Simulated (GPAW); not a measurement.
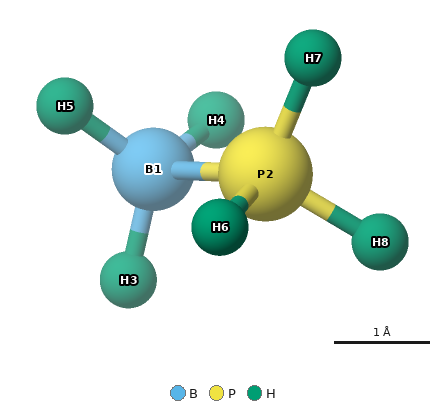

**Figure 1.** The input geometry (ball-and-stick view, seen at a tilt; atoms are numbered from 1 in the order of the input). Bond lengths as drawn: B–H 1.21 Å, B–P 1.91 Å and H–P 1.41 Å.

Property calculation of BPH6

BPH6, computed with PBE/real-space grid, RKS, scalar-relativistic datasets (GPAW 26.7.0).

The geometry comes from this level: PBE0-D4/def2-TZVP.

Input (sp.py)
```python
import numpy as np
from ase import Atoms
from ase.units import Debye
from gpaw import GPAW

atoms = Atoms(['B', 'P', 'H', 'H', 'H', 'H', 'H', 'H'],
    positions=[[ -0.556100,   0.227200,  -0.914000],
               [  0.433900,  -0.181600,   0.667700],
               [ -1.693400,   0.343100,  -0.520100],
               [ -0.367800,  -0.730200,  -1.628000],
               [ -0.055500,   1.254200,  -1.309900],
               [  0.418800,   0.755700,   1.718800],
               [  1.823100,  -0.380300,   0.547100],
               [  0.089200,  -1.345200,   1.382600]])
atoms.center(vacuum=4.5)

calculator = GPAW(mode='fd', h=0.18, xc='PBE', maxiter=150, txt='-')
atoms.calc = calculator

energy = atoms.get_potential_energy()
print(f'Energy: {energy:.5f} eV')
forces = atoms.get_forces()
print('Forces (eV/Ang)')
for symbol, f in zip(atoms.symbols, forces):
    print(f'{symbol:2} {f[0]:9.4f} {f[1]:9.4f} {f[2]:9.4f}')
dipole = atoms.get_dipole_moment() / Debye
print(f'Dipole = {np.linalg.norm(dipole):.3f} D')
homo, lumo = calculator.get_homo_lumo()
print(f'HOMO: {homo:.3f} eV')
print(f'LUMO: {lumo:.3f} eV')
print(f'Gap: {lumo - homo:.3f} eV')
```

Run on 1 thread of Intel Xeon @ 2.70GHz, 189 GiB of memory available, shared host.

Launch command:
```bash
python sp.py
```

What the program printed
```
__  _  _
 | _ |_)|_||  |
 |__||  | ||/\| - 26.7.0

units:  Angstrom and eV
cores:  1
OpenMP: False

Versions:
  Python: 3.12.14
  ASE:    3.29.0
  Numpy:  2.5.5
  Scipy:  1.18.1
  Libxc:  7.0.0

Input parameters:
  mode=FD(),
  h=0.18,
  maxiter=150,
  xc=XC(name='PBE')

Diagonalizing LCAO Hamiltonian
Converting LCAO to fd mode
        .------------------------------.
       /|                              |
      / |                              |
     /  |                              |
    /   |                              |
   /    |                              |
  /     |                              |
 *      |                              |
 |      |            H                 |
 |      |                              |
 |      |          H P                 |
 |      |       H       H              |
 |      |          BH                  |
 |      |          H                   |
 |      |                              |
 |      .------------------------------.
 |     /                              /
 |    /                              /
 |   /                              /
 |  /                              /
 | /                              /
 |/                              /
 *------------------------------*

Atoms  # Å, Bohr magnetons
|   | symbol |        x |        y |        z |    initial magnetic moments |
|---|--------|----------|----------|----------|-----------------------------|
| 0 |      B | 5.637300 | 6.072400 | 5.214000 | ( 0.0000,  0.0000,  0.0000) |
| 1 |      P | 6.627300 | 5.663600 | 6.795700 | ( 0.0000,  0.0000,  0.0000) |
| 2 |      H | 4.500000 | 6.188300 | 5.607900 | ( 0.0000,  0.0000,  0.0000) |
| 3 |      H | 5.825600 | 5.115000 | 4.500000 | ( 0.0000,  0.0000,  0.0000) |
| 4 |      H | 6.137900 | 7.099400 | 4.818100 | ( 0.0000,  0.0000,  0.0000) |
| 5 |      H | 6.612200 | 6.600900 | 7.846800 | ( 0.0000,  0.0000,  0.0000) |
| 6 |      H | 8.016500 | 5.464900 | 6.675100 | ( 0.0000,  0.0000,  0.0000) |
| 7 |      H | 6.282600 | 4.500000 | 7.510600 | ( 0.0000,  0.0000,  0.0000) |

Unit cell  # Å
| periodic |         x |         y |         z |   lengths |    angles |
|----------|-----------|-----------|-----------|-----------|-----------|
|       no | 12.516500 |  0.000000 |  0.000000 | 12.516500 | 90.000000 |
|       no |  0.000000 | 11.599400 |  0.000000 | 11.599400 | 90.000000 |
|       no |  0.000000 |  0.000000 | 12.346800 | 12.346800 | 90.000000 |

Number of symmetries: 1
Symmetry operations  # r_c * U_cc + t_c -> r_c
|   | kind |            matrix            |
|---|------|------------------------------|
| 0 |  E   |  1, 0, 0,  0, 1, 0,  0, 0, 1 |

BZ-sampling:
  Number of BZ points: 1
  Number of IBZ points: 1

  Monkhorst-Pack size: [1, 1, 1]
  Monkhorst-Pack shift: [0, 0, 0]

K-points  # in reciprocal-cell coordinates
|   |                                coordinates |     weight |
|---|--------------------------------------------|------------|
| 0 | (  0.00000000,   0.00000000,   0.00000000) | 1.00000000 |

Uniform wave function grid shape: (np.int64(67), np.int64(63), np.int64(67))
Spin-components: 1 (collinear spins)
Bands:           13
Projectors:      28
Spin-degeneracy: 2
Datatype:        float64

  Storage: CPU
  Wave functions: 29_411_928 bytes (29_411_928 per core)

Parallelization:
  kpt:    1
  domain: 1
  band:   1

Density:
  Valence electrons: 14.0
  Components: 1
  Grid points: [68 64 68]
  Charge: 0.0  # |e|

Potential:
  Grid points: [68 64 68]

species:
  B:
    name:    Boron
    Z:       5.0
    valence: 3
    core:    2
    charge:  0.0  # [|e|]
    file:    B.PBE.gz
    compensation charges:
      type: gauss
      rc: 0.20  # [Å]
      lmax: 2
    cutoffs:
      filter: 1.14  # [Å]
      core: 1.38  # [Å]
    projectors
    | kind |    occ | energy [eV] | rcut [Å] |
    |------|--------|-------------|----------|
    |   2s |  2.000 |      -9.443 |    0.635 |
    |   2p |  1.000 |      -3.606 |    0.635 |
    |    s |        |      17.768 |    0.635 |
    |    p |        |      23.605 |    0.635 |
    |    d |        |       0.000 |    0.635 |

    Using partial waves for B as LCAO basis

  P:
    name:    Phosphorus
    Z:       15.0
    valence: 5
    core:    10
    charge:  0.0  # [|e|]
    file:    P.PBE.gz
    compensation charges:
      type: gauss
      rc: 0.30  # [Å]
      lmax: 2
    cutoffs:
      filter: 1.69  # [Å]
      core: 1.81  # [Å]
    projectors
    | kind |    occ | energy [eV] | rcut [Å] |
    |------|--------|-------------|----------|
    |   3s |  2.000 |     -13.968 |    0.953 |
    |   3p |  3.000 |      -5.506 |    0.953 |
    |    s |        |      13.244 |    0.953 |
    |    p |        |      21.705 |    0.953 |
    |    d |        |       0.000 |    0.953 |

    Using partial waves for P as LCAO basis

  H:
    name:    Hydrogen
    Z:       1.0
    valence: 1
    core:    0
    charge:  0.0  # [|e|]
    file:    H.PBE.gz
    compensation charges:
      type: gauss
      rc: 0.15  # [Å]
      lmax: 2
    cutoffs:
      filter: 0.85  # [Å]
      core: 0.53  # [Å]
    projectors
    | kind |    occ | energy [eV] | rcut [Å] |
    |------|--------|-------------|----------|
    |   1s |  1.000 |      -6.494 |    0.476 |
    |    s |        |      20.717 |    0.476 |
    |    p |        |       0.000 |    0.476 |

    Using partial waves for H as LCAO basis

Reference energy: -10047.344199  # eV

eigensolver:
  PPCG
  Converge bands: occupied
  niter=2

density mixing:
  MSR1-Mixer
  Pratt-step length: 0.05
  Maximum mixing coefficient: 0.75
  Old densities: 10
  SVD Regularization: 0.005
  Good broyden scale: 1.0
  Trust region scale: 1.0
  Backstep threshold: 4.0
  History deletion threshold: 6.0
  Fourier metric: weight=20.0, sigma=0.015

occupation numbers:
  # Zero width

FastPoissonSolver using
    Stencil: 6*3+1=19 point O(h^6) finite-difference Laplacian
    FFT axes: []
    FST axes: [np.int64(1), np.int64(0), np.int64(2)]

xc functional:
  name: PBE with 2 nearest neighbor stencil
interpolation: tri-quintic # 5. degree polynomial

Initialization done in: 9.763 s

convergence criteria:
- Maximum [total energy] change in last 3 cyles: 0.0005 eV / valence electron
- Maximum integral of absolute [dens]ity change: 0.0001 electrons / valence electron
- Maximum integral of absolute [eigenst]ate change: 4e-08 eV^2 / valence electron
maximum number of iterations: 150

SCF iterations
|iter     |     time |      energy | eigst |  dens |
|---------|----------|-------------|-------|-------|
|iter:   1| 00:00:12 |  -36.506744 | +1.28 |       |
|iter:   2| 00:00:18 |  -35.951737 | +0.15 | -0.51 |
|iter:   3| 00:00:23 |  -32.742163 | +0.55 | -0.55 |
|iter:   4| 00:00:28 |  -32.705896 | -0.09 | -1.23 |
|iter:   5| 00:00:31 |  -32.710013 | -1.10 | -1.63 |
|iter:   6| 00:00:35 |  -32.711142c| -2.02 | -2.15 |
|iter:   7| 00:00:38 |  -32.711423c| -2.81 | -2.56 |
|iter:   8| 00:00:41 |  -32.711444c| -3.48 | -3.22 |
|iter:   9| 00:00:44 |  -32.711448c| -4.23 | -3.68 |
|iter:  10| 00:00:47 |  -32.711449c| -4.87 | -4.37c|
|iter:  11| 00:00:50 |  -32.711450c| -5.54 | -4.67c|
|iter:  12| 00:00:54 |  -32.711450c| -6.11 | -5.12c|
|iter:  13| 00:00:57 |  -32.711450c| -6.76 | -5.40c|
|iter:  14| 00:01:00 |  -32.711450c| -7.34 | -6.06c|
|iter:  15| 00:01:02 |  -32.711450c| -7.79c| -6.21c|

Converged in 15 steps
SCF loop duration: 52.704 s (3.514 s/step)
Energy contributions relative to reference atoms: (reference = -10047.344199)

Energy contributions:
  Kinetic:          34.292271
  Coulomb:         -37.752179
  Zero:             -0.052264
  External:          0.000000
  Xc:              -29.199277
  Entropy:           0.000000
  Spinorbit:         0.000000
  ----------------------------
  Free energy:     -32.711450
  Extrapolated:    -32.711450

dipole moment: (0.417636, -0.172926, 0.667776)  # |e|*Ang

Fermi level: -4.136
Eigenvalues  # (at kpt = [0.000, 0.000, 0.000])
| band index |      eig [eV] | occ [0-2] |
|------------|---------------|-----------|
|          0 |       -17.516 |     2.000 |
|          1 |       -12.353 |     2.000 |
|          2 |       -10.780 |     2.000 |
|          3 |       -10.779 |     2.000 |
|          4 |        -7.790 |     2.000 |
|          5 |        -7.345 |     2.000 |
|          6 |        -7.345 |     2.000 |
|          7 |        -0.927 |     0.000 |
|          8 |        -0.595 |     0.000 |
|          9 |        -0.591 |     0.000 |
|         10 |        -0.209 |     0.000 |
|         11 |         0.577 |     0.000 |
|         12 |         1.202 |     0.000 |

Gap: 6.418 eV
Transition (v -> c):
  (s=0, k=0, n=6, [0.00, 0.00, 0.00]) -> (s=0, k=0, n=7, [0.00, 0.00, 0.00])
No difference between direct/indirect transitions
vacuum-level: 0.000  # V
Energy: -32.71145 eV

Forces  # eV/Ang
|        x |        y |        z |
|----------|----------|----------|
|  0.03117 | -0.00505 |  0.03384 |  # B    0
| -0.17914 |  0.06511 | -0.29091 |  # P    1
| -0.10147 |  0.01165 |  0.02232 |  # H    2
|  0.02125 | -0.07288 | -0.06846 |  # H    3
|  0.03421 |  0.08505 | -0.04171 |  # H    4
|  0.01302 |  0.13826 |  0.19783 |  # H    5
|  0.24045 | -0.04119 |  0.00745 |  # H    6
| -0.03381 | -0.18729 |  0.13617 |  # H    7

Force computation time: 0.106  # s
Forces (eV/Ang)
B     0.0312   -0.0050    0.0338
P    -0.1791    0.0651   -0.2909
H    -0.1015    0.0117    0.0223
H     0.0213   -0.0729   -0.0685
H     0.0342    0.0851   -0.0417
H     0.0130    0.1383    0.1978
H     0.2405   -0.0412    0.0074
H    -0.0338   -0.1873    0.1362
Dipole = 3.873 D
HOMO: -7.345 eV
LUMO: -0.927 eV
Gap: 6.418 eV
```

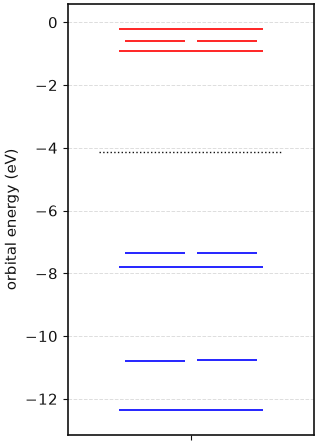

**Figure 2.** Orbital energies near the frontier; the dotted line parts filled from empty levels, and levels within 0.02 eV of each other stand side by side. Highest filled −7.34 eV, lowest empty −0.93 eV, 6.41 eV apart.

Key numbers

| quantity | value |
| --- | --- |
| outcome | converged |
| energy relative to the program's reference atoms | −32.7114 eV |
| largest force | 0.348 eV/Å |
| HOMO | −7.34 eV |
| LUMO | −0.93 eV |
| dipole moment | 3.87 D |
| wall time | 64 s |
| peak memory | 0.7 GiB |
